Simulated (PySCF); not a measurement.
# C₂H₁₀OSi₂: core binding energies at several levels of theory, part 2 of 3

PySCF 2.14.0. Atoms count from 0. The steps go on from the part before.

### Step 6. X-ray photoelectron lines: PBE, X2C

What the job is given:

```
{"job": {"kind": "xps", "xc": "PBE"}, "charge": 0, "multiplicity": 1}
C      1.877260    -0.183572    -1.096602
O      0.713303     0.526947    -0.794609
C     -0.002187     0.026973     0.329719
Si    -0.786164     1.540748     1.168269
Si    -1.270182    -1.285893    -0.217239
H      2.311985     0.260421    -2.002975
H      2.621913    -0.116368    -0.278856
H      1.675495    -1.254350    -1.290672
H      0.686045    -0.424867     1.075191
H     -1.709984     2.224130     0.216452
H     -1.562844     1.098475     2.368600
H      0.285464     2.490130     1.591624
H     -0.603749    -2.355710    -1.021322
H     -2.322058    -0.642599    -1.059101
H     -1.910995    -1.911601     0.980849
```

With the program's defaults for keys left out, this is: delta-SCF UKS PBE, pcX-2 on the ionised atom, pcseg-1 elsewhere, spin-free X2C.

Output:

```text
ground state, core basis on atom 0 (C), 159 functions
  cycle   1  E = -736.97043833  |g| = 5.52e-01
  cycle   2  E = -736.70429810  |g| = 1.24e+00
  cycle   3  E = -737.03651954  |g| = 1.26e-01
  cycle   4  E = -737.03928346  |g| = 6.14e-02
  cycle   5  E = -737.04005904  |g| = 1.79e-02
  cycle   6  E = -737.04014364  |g| = 5.80e-03
  cycle   7  E = -737.04015319  |g| = 1.05e-03
  cycle   8  E = -737.04015276  |g| = 1.82e-04
  E(ground) = -737.03994020 Eh
hole in C 1s of atom 0
  cycle   1  E = -725.78698781  |g| = 1.52e+00
  cycle   2  E = -723.01503282  |g| = 2.63e+00
  cycle   3  E = -726.06365202  |g| = 7.54e-01
  cycle   4  E = -726.22523764  |g| = 5.47e-01
  cycle   5  E = -726.32837520  |g| = 1.34e-01
  cycle   6  E = -726.33567169  |g| = 3.09e-02
  cycle   7  E = -726.33625180  |g| = 1.07e-02
  cycle   8  E = -726.33630861  |g| = 4.39e-03
  cycle   9  E = -726.33631812  |g| = 5.82e-04
  cycle  10  E = -726.33631916  |g| = 2.06e-04
  E(ion) = -726.33611438 Eh   <S^2> = 0.7621   hole on atom = 1.000   binding energy = 291.266 eV
ground state, core basis on atom 1 (O), 159 functions
  cycle   1  E = -737.06694352  |g| = 1.13e-01
  cycle   2  E = -737.06638891  |g| = 6.34e-02
  cycle   3  E = -737.06582332  |g| = 8.48e-02
  cycle   4  E = -737.06709626  |g| = 2.58e-03
  cycle   5  E = -737.06709889  |g| = 1.16e-03
  cycle   6  E = -737.06709895  |g| = 1.80e-04
  E(ground) = -737.06715654 Eh
hole in O 1s of atom 1
  cycle   1  E = -716.48455802  |g| = 2.25e+00
  cycle   2  E = -715.03567731  |g| = 2.75e+00
  cycle   3  E = -717.11317513  |g| = 6.44e-01
  cycle   4  E = -717.21075307  |g| = 4.40e-01
  cycle   5  E = -717.30973233  |g| = 1.16e-01
  cycle   6  E = -717.31499159  |g| = 1.92e-02
  cycle   7  E = -717.31522897  |g| = 4.05e-03
  cycle   8  E = -717.31524157  |g| = 4.05e-04
  E(ion) = -717.31522131 Eh   <S^2> = 0.7572   hole on atom = 1.000   binding energy = 537.478 eV
ground state, core basis on atom 2 (C), 159 functions
  cycle   1  E = -737.04089981  |g| = 8.22e-02
  cycle   2  E = -737.03974380  |g| = 8.72e-02
  cycle   3  E = -737.04084620  |g| = 4.52e-02
  cycle   4  E = -737.04123322  |g| = 6.82e-03
  cycle   5  E = -737.04124389  |g| = 7.40e-04
  cycle   6  E = -737.04124421  |g| = 1.40e-04
  E(ground) = -737.04130983 Eh
hole in C 1s of atom 2
  cycle   1  E = -725.78776433  |g| = 1.53e+00
  cycle   2  E = -723.85146591  |g| = 2.53e+00
  cycle   3  E = -726.29822144  |g| = 3.96e-01
  cycle   4  E = -726.35695436  |g| = 1.77e-01
  cycle   5  E = -726.37052937  |g| = 6.40e-02
  cycle   6  E = -726.37243780  |g| = 8.30e-03
  cycle   7  E = -726.37245270  |g| = 5.85e-03
  cycle   8  E = -726.37246831  |g| = 1.28e-03
  cycle   9  E = -726.37246857  |g| = 3.34e-04
  E(ion) = -726.37255271 Eh   <S^2> = 0.7633   hole on atom = 1.000   binding energy = 290.312 eV
ground state, core basis on atom 3 (Si), 170 functions
  cycle   1  E = -737.10511242  |g| = 2.67e-01
  cycle   2  E = -737.10493878  |g| = 5.36e-02
  cycle   3  E = -737.10432993  |g| = 6.66e-02
  cycle   4  E = -737.10533978  |g| = 1.52e-02
  cycle   5  E = -737.10539447  |g| = 1.93e-03
  cycle   6  E = -737.10539662  |g| = 7.19e-04
  cycle   7  E = -737.10539831  |g| = 1.35e-04
  E(ground) = -737.10553734 Eh
hole in Si 1s of atom 3
  cycle   1  E = -668.28483067  |g| = 4.42e+00
  cycle   2  E = -667.68729628  |g| = 2.53e+00
  cycle   3  E = -668.53054688  |g| = 1.22e+00
  cycle   4  E = -669.25692866  |g| = 5.44e-01
  cycle   5  E = -669.33097717  |g| = 3.09e-01
  cycle   6  E = -669.37398959  |g| = 4.10e-02
  cycle   7  E = -669.37455098  |g| = 2.19e-02
  cycle   8  E = -669.37479842  |g| = 6.93e-03
  cycle   9  E = -669.37482465  |g| = 1.77e-03
  cycle  10  E = -669.37482529  |g| = 4.61e-04
  E(ion) = -669.37504299 Eh   <S^2> = 0.7515   hole on atom = 1.000   binding energy = 1843.041 eV
hole in Si 2p of atom 3
  cycle   1  E = -732.87050141  |g| = 1.23e+00
  cycle   2  E = -732.42163265  |g| = 1.36e+00
  cycle   3  E = -733.09587754  |g| = 4.56e-01
  cycle   4  E = -733.18596285  |g| = 2.11e-01
  cycle   5  E = -733.19943261  |g| = 8.86e-02
  cycle   6  E = -733.20334443  |g| = 1.91e-02
  cycle   7  E = -733.20352293  |g| = 5.27e-03
  cycle   8  E = -733.20353645  |g| = 2.05e-03
  cycle   9  E = -733.20353748  |g| = 6.41e-04
  cycle  10  E = -733.20353785  |g| = 1.32e-04
  E(ion) = -733.20377107 Eh   <S^2> = 0.7520   hole on atom = 1.002   binding energy = 106.172 eV
  2p3/2 = 105.957 eV   2p1/2 = 106.580 eV
```

Wall time 26 s (1 thread of Arm Neoverse V1, shared host); peak memory 0.64 GiB.

Binding energies by hole, beside the orbital energy of the ground state; the difference holds orbital relaxation and, for a density functional, its self-interaction error:

```csv
hole,stands for,environment,ΔSCF (eV; 2p as the shell's mean),−ε (eV),⟨S²⟩
C1s on C0,C0,methyl carbon bonded to O,291.27,270.3,0.762
O1s on O1,O1,ether oxygen,537.48,511.1,0.757
C1s on C2,C2,sp3 CH bonded to O and 2 Si,290.31,270.3,0.763
Si1s on Si3,"Si3, Si4","silicon bonded to C, 3 H",1843.04,1783.4,0.752
Si2p on Si3,"Si3, Si4","silicon bonded to C, 3 H",106.16,94.0,0.752
```

Each hole run stands for the others of its class of like atoms.

With the spin-orbit splitting: Si3 2p3/2 105.96, 2p1/2 106.58 eV. The table gives each 2p level as the mean over the whole 2p shell (two parts 2p3/2, one part 2p1/2), which differs a little from the single hole in the log.

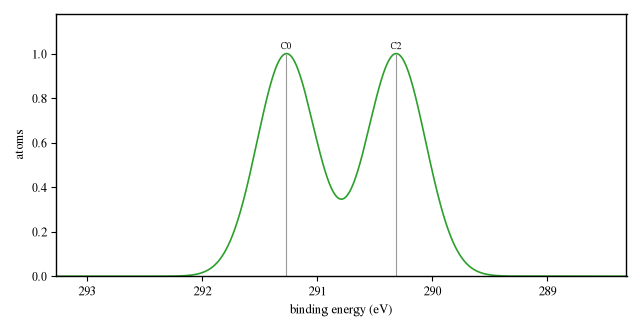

The C1s photoelectron lines, weighted by the number of atoms. Lines are broadened to a width of 0.60 eV (Gaussian).

### Step 7. X-ray photoelectron lines: HF, X2C

Settings changed since step 6:

```diff
@@ -1,2 +1,2 @@
-{"job": {"kind": "xps", "xc": "PBE"}, "charge": 0, "multiplicity": 1}
+{"job": {"kind": "xps", "xc": "HF"}, "charge": 0, "multiplicity": 1}
 C      1.877260    -0.183572    -1.096602
```

Level: delta-SCF UKS HF, pcX-2 on the ionised atom, pcseg-1 elsewhere, spin-free X2C.

Output:

```text
ground state, core basis on atom 0 (C), 159 functions
  cycle   1  E = -735.27159904  |g| = 5.21e-01
  cycle   2  E = -735.34478013  |g| = 2.63e-01
  cycle   3  E = -735.35917772  |g| = 7.07e-02
  cycle   4  E = -735.36078935  |g| = 1.47e-02
  cycle   5  E = -735.36086380  |g| = 3.57e-03
  cycle   6  E = -735.36086936  |g| = 8.37e-04
  cycle   7  E = -735.36086979  |g| = 2.88e-04
  E(ground) = -735.36086979 Eh
hole in C 1s of atom 0
  cycle   1  E = -724.07721082  |g| = 1.48e+00
  cycle   2  E = -724.43211169  |g| = 7.63e-01
  cycle   3  E = -724.61567552  |g| = 1.21e-01
  cycle   4  E = -724.62145005  |g| = 3.74e-02
  cycle   5  E = -724.62230284  |g| = 1.87e-02
  cycle   6  E = -724.62291232  |g| = 1.12e-02
  cycle   7  E = -724.62325876  |g| = 4.81e-03
  cycle   8  E = -724.62331562  |g| = 1.98e-03
  cycle   9  E = -724.62332393  |g| = 8.40e-04
  cycle  10  E = -724.62332536  |g| = 4.05e-04
  E(ion) = -724.62332536 Eh   <S^2> = 0.7961   hole on atom = 1.000   binding energy = 292.183 eV
ground state, core basis on atom 1 (O), 159 functions
  cycle   1  E = -735.39237627  |g| = 3.62e-02
  cycle   2  E = -735.39248399  |g| = 8.12e-03
  cycle   3  E = -735.39249352  |g| = 4.70e-03
  cycle   4  E = -735.39249730  |g| = 4.34e-04
  E(ground) = -735.39249730 Eh
hole in O 1s of atom 1
  cycle   1  E = -714.81121425  |g| = 2.21e+00
  cycle   2  E = -715.31406976  |g| = 1.21e+00
  cycle   3  E = -715.63371201  |g| = 1.16e-01
  cycle   4  E = -715.63775831  |g| = 2.28e-02
  cycle   5  E = -715.63817224  |g| = 1.21e-02
  cycle   6  E = -715.63833625  |g| = 5.12e-03
  cycle   7  E = -715.63837486  |g| = 1.50e-03
  cycle   8  E = -715.63837797  |g| = 5.38e-04
  cycle   9  E = -715.63837832  |g| = 1.80e-04
  E(ion) = -715.63837832 Eh   <S^2> = 0.7711   hole on atom = 1.000   binding energy = 537.537 eV
ground state, core basis on atom 2 (C), 159 functions
  cycle   1  E = -735.36542787  |g| = 4.30e-02
  cycle   2  E = -735.36564385  |g| = 2.27e-02
  cycle   3  E = -735.36573366  |g| = 4.12e-03
  cycle   4  E = -735.36573756  |g| = 5.66e-04
  cycle   5  E = -735.36573772  |g| = 2.60e-04
  E(ground) = -735.36573772 Eh
hole in C 1s of atom 2
  cycle   1  E = -724.09543173  |g| = 1.50e+00
  cycle   2  E = -724.40147477  |g| = 8.95e-01
  cycle   3  E = -724.66812727  |g| = 1.35e-01
  cycle   4  E = -724.67549389  |g| = 3.82e-02
  cycle   5  E = -724.67634836  |g| = 1.83e-02
  cycle   6  E = -724.67687336  |g| = 1.12e-02
  cycle   7  E = -724.67722104  |g| = 5.18e-03
  cycle   8  E = -724.67729804  |g| = 2.12e-03
  cycle   9  E = -724.67730881  |g| = 1.09e-03
  cycle  10  E = -724.67731178  |g| = 4.60e-04
  E(ion) = -724.67731178 Eh   <S^2> = 0.7979   hole on atom = 1.000   binding energy = 290.847 eV
ground state, core basis on atom 3 (Si), 170 functions
  cycle   1  E = -735.42722981  |g| = 7.32e-02
  cycle   2  E = -735.42744363  |g| = 1.00e-02
  cycle   3  E = -735.42746228  |g| = 4.35e-03
  cycle   4  E = -735.42746732  |g| = 8.46e-04
  cycle   5  E = -735.42746770  |g| = 2.57e-04
  E(ground) = -735.42746770 Eh
hole in Si 1s of atom 3
  cycle   1  E = -666.48914767  |g| = 4.32e+00
  cycle   2  E = -667.44410946  |g| = 1.00e+00
  cycle   3  E = -667.54008895  |g| = 8.01e-02
  cycle   4  E = -667.54186897  |g| = 1.77e-02
  cycle   5  E = -667.54204579  |g| = 6.50e-03
  cycle   6  E = -667.54209254  |g| = 3.31e-03
  cycle   7  E = -667.54210982  |g| = 1.79e-03
  cycle   8  E = -667.54211827  |g| = 8.96e-04
  cycle   9  E = -667.54212065  |g| = 4.06e-04
  E(ion) = -667.54212065 Eh   <S^2> = 0.7551   hole on atom = 1.000   binding energy = 1847.254 eV
hole in Si 2p of atom 3
  cycle   1  E = -731.20037169  |g| = 1.20e+00
  cycle   2  E = -731.49376489  |g| = 3.91e-01
  cycle   3  E = -731.52073593  |g| = 3.03e-02
  cycle   4  E = -731.52136432  |g| = 1.29e-02
  cycle   5  E = -731.52153189  |g| = 6.82e-03
  cycle   6  E = -731.52161313  |g| = 3.79e-03
  cycle   7  E = -731.52164323  |g| = 1.78e-03
  cycle   8  E = -731.52165168  |g| = 7.27e-04
  cycle   9  E = -731.52165302  |g| = 2.46e-04
  E(ion) = -731.52165302 Eh   <S^2> = 0.7616   hole on atom = 1.002   binding energy = 106.283 eV
  2p3/2 = 106.079 eV   2p1/2 = 106.674 eV
```

Run time: 30 s. Hardware: 1 thread of Arm Neoverse V1, shared host; peak memory 0.66 GiB.

Binding energies by hole, beside the orbital energy of the ground state; the difference holds orbital relaxation and, for a density functional, its self-interaction error:

```csv
hole,stands for,environment,ΔSCF (eV; 2p as the shell's mean),−ε (eV),⟨S²⟩
C1s on C0,C0,methyl carbon bonded to O,292.18,307.0,0.796
O1s on O1,O1,ether oxygen,537.54,560.0,0.771
C1s on C2,C2,sp3 CH bonded to O and 2 Si,290.85,306.7,0.798
Si1s on Si3,"Si3, Si4","silicon bonded to C, 3 H",1847.25,1875.9,0.755
Si2p on Si3,"Si3, Si4","silicon bonded to C, 3 H",106.28,115.0,0.762
```

Each hole run stands for the others of its class of like atoms.

With the spin-orbit splitting: Si3 2p3/2 106.08, 2p1/2 106.67 eV. The table gives each 2p level as the mean over the whole 2p shell (two parts 2p3/2, one part 2p1/2), which differs a little from the single hole in the log.

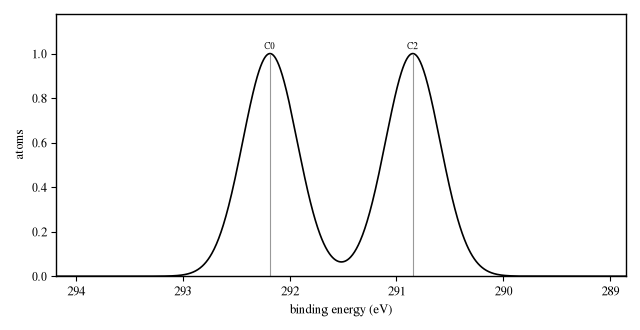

The C1s photoelectron lines, weighted by the number of atoms. Lines are broadened to a width of 0.60 eV (Gaussian).

### Step 8. X-ray photoelectron lines: SCAN, X2C

Settings changed since step 7:

```diff
@@ -1,2 +1,2 @@
-{"job": {"kind": "xps", "xc": "HF"}, "charge": 0, "multiplicity": 1}
+{"job": {"kind": "xps", "basis": "pcX-1"}, "charge": 0, "multiplicity": 1}
 C      1.877260    -0.183572    -1.096602
```

Method: delta-SCF UKS SCAN, pcX-1 on the ionised atom, pcseg-1 elsewhere, spin-free X2C.

Output:

```text
ground state, core basis on atom 0 (C), 138 functions
  cycle   1  E = -737.38717014  |g| = 5.03e-01
  cycle   2  E = -737.25758253  |g| = 9.26e-01
  cycle   3  E = -737.44145541  |g| = 9.99e-02
  cycle   4  E = -737.44310731  |g| = 4.42e-02
  cycle   5  E = -737.44354557  |g| = 1.27e-02
  cycle   6  E = -737.44358663  |g| = 3.59e-03
  cycle   7  E = -737.44359010  |g| = 8.28e-04
  cycle   8  E = -737.44359007  |g| = 1.59e-04
  E(ground) = -737.51357559 Eh
hole in C 1s of atom 0
  cycle   1  E = -726.15580856  |g| = 1.50e+00
  cycle   2  E = -724.63781227  |g| = 2.19e+00
  cycle   3  E = -726.59270211  |g| = 4.91e-01
  cycle   4  E = -726.65526071  |g| = 3.63e-01
  cycle   5  E = -726.70221945  |g| = 9.79e-02
  cycle   6  E = -726.70568904  |g| = 2.09e-02
  cycle   7  E = -726.70593648  |g| = 8.74e-03
  cycle   8  E = -726.70598191  |g| = 3.95e-03
  cycle   9  E = -726.70599633  |g| = 1.37e-03
  cycle  10  E = -726.70599770  |g| = 5.03e-04
  cycle  11  E = -726.70599756  |g| = 1.23e-04
  E(ion) = -726.77482990 Eh   <S^2> = 0.7725   hole on atom = 1.000   binding energy = 292.216 eV
ground state, core basis on atom 1 (O), 138 functions
  cycle   1  E = -737.44461389  |g| = 4.06e-02
  cycle   2  E = -737.44439441  |g| = 4.59e-02
  cycle   3  E = -737.44493891  |g| = 3.86e-03
  cycle   4  E = -737.44494346  |g| = 1.82e-03
  cycle   5  E = -737.44494150  |g| = 4.29e-04
  E(ground) = -737.51352419 Eh
hole in O 1s of atom 1
  cycle   1  E = -716.83687499  |g| = 2.22e+00
  cycle   2  E = -716.01817070  |g| = 2.36e+00
  cycle   3  E = -717.53865387  |g| = 5.36e-01
  cycle   4  E = -717.62331392  |g| = 2.50e-01
  cycle   5  E = -717.65537933  |g| = 8.03e-02
  cycle   6  E = -717.65829609  |g| = 1.17e-02
  cycle   7  E = -717.65837561  |g| = 3.41e-03
  cycle   8  E = -717.65838351  |g| = 8.77e-04
  cycle   9  E = -717.65838392  |g| = 4.11e-04
  E(ion) = -717.72742718 Eh   <S^2> = 0.7622   hole on atom = 1.000   binding energy = 538.407 eV
ground state, core basis on atom 2 (C), 138 functions
  cycle   1  E = -737.44240099  |g| = 3.34e-02
  cycle   2  E = -737.44204804  |g| = 4.77e-02
  cycle   3  E = -737.44260498  |g| = 5.43e-03
  cycle   4  E = -737.44261024  |g| = 2.81e-03
  cycle   5  E = -737.44261283  |g| = 9.30e-04
  cycle   6  E = -737.44261415  |g| = 7.72e-05
  E(ground) = -737.51291927 Eh
hole in C 1s of atom 2
  cycle   1  E = -726.15742849  |g| = 1.51e+00
  cycle   2  E = -724.82989683  |g| = 2.19e+00
  cycle   3  E = -726.67476843  |g| = 3.95e-01
  cycle   4  E = -726.73485943  |g| = 1.39e-01
  cycle   5  E = -726.74157485  |g| = 6.97e-02
  cycle   6  E = -726.74366539  |g| = 1.84e-02
  cycle   7  E = -726.74379925  |g| = 5.41e-03
  cycle   8  E = -726.74382614  |g| = 2.14e-03
  cycle   9  E = -726.74383310  |g| = 9.35e-04
  cycle  10  E = -726.74383413  |g| = 3.08e-04
  E(ion) = -726.81213302 Eh   <S^2> = 0.7745   hole on atom = 1.000   binding energy = 291.183 eV
ground state, core basis on atom 3 (Si), 150 functions
  cycle   1  E = -737.54055901  |g| = 1.84e-01
  cycle   2  E = -737.54011892  |g| = 6.12e-02
  cycle   3  E = -737.53969500  |g| = 6.89e-02
  cycle   4  E = -737.54099062  |g| = 6.53e-03
  cycle   5  E = -737.54099899  |g| = 6.93e-04
  cycle   6  E = -737.54099901  |g| = 2.58e-04
  E(ground) = -737.56976208 Eh
hole in Si 1s of atom 3
  cycle   1  E = -668.61814992  |g| = 4.35e+00
  cycle   2  E = -668.76454185  |g| = 2.08e+00
  cycle   3  E = -669.36858244  |g| = 7.28e-01
  cycle   4  E = -669.62466547  |g| = 3.46e-01
  cycle   5  E = -669.66698082  |g| = 1.58e-01
  cycle   6  E = -669.67738601  |g| = 2.67e-02
  cycle   7  E = -669.67765486  |g| = 1.22e-02
  cycle   8  E = -669.67773151  |g| = 3.76e-03
  cycle   9  E = -669.67773934  |g| = 1.46e-03
  cycle  10  E = -669.67774027  |g| = 3.32e-04
  E(ion) = -669.71492379 Eh   <S^2> = 0.7523   hole on atom = 1.000   binding energy = 1846.424 eV
hole in Si 2p of atom 3
  cycle   1  E = -733.27379753  |g| = 1.23e+00
  cycle   2  E = -733.17632514  |g| = 1.05e+00
  cycle   3  E = -733.56095481  |g| = 2.54e-01
  cycle   4  E = -733.59039000  |g| = 1.35e-01
  cycle   5  E = -733.59652103  |g| = 5.18e-02
  cycle   6  E = -733.59777305  |g| = 9.11e-03
  cycle   7  E = -733.59780874  |g| = 3.39e-03
  cycle   8  E = -733.59781442  |g| = 1.28e-03
  cycle   9  E = -733.59781635  |g| = 3.57e-04
  E(ion) = -733.63804083 Eh   <S^2> = 0.7524   hole on atom = 1.002   binding energy = 106.988 eV
  2p3/2 = 106.774 eV   2p1/2 = 107.394 eV
```

Run time: 36 s. Hardware: 1 thread of Arm Neoverse V1, shared host; peak memory 0.56 GiB.

The holes in one table. −ε is the ground-state orbital energy:

```csv
hole,stands for,environment,ΔSCF (eV; 2p as the shell's mean),−ε (eV),⟨S²⟩
C1s on C0,C0,methyl carbon bonded to O,292.22,274.8,0.772
O1s on O1,O1,ether oxygen,538.41,516.7,0.762
C1s on C2,C2,sp3 CH bonded to O and 2 Si,291.18,274.7,0.775
Si1s on Si3,"Si3, Si4","silicon bonded to C, 3 H",1846.42,1793.3,0.752
Si2p on Si3,"Si3, Si4","silicon bonded to C, 3 H",106.98,96.2,0.752
```

Each hole run stands for the others of its class of like atoms.

With the spin-orbit splitting: Si3 2p3/2 106.77, 2p1/2 107.39 eV. The table gives each 2p level as the mean over the whole 2p shell (two parts 2p3/2, one part 2p1/2), which differs a little from the single hole in the log.

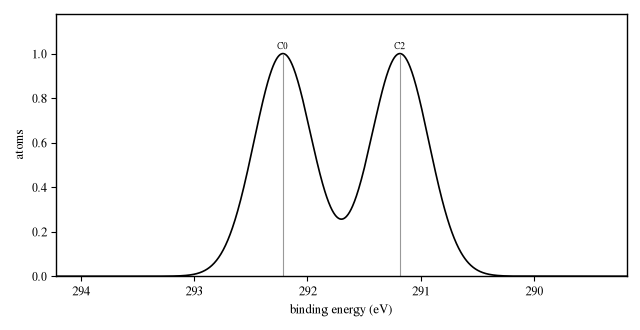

The C1s photoelectron lines, weighted by the number of atoms. Lines are broadened to a width of 0.60 eV (Gaussian).

[end of part 2 of 3]
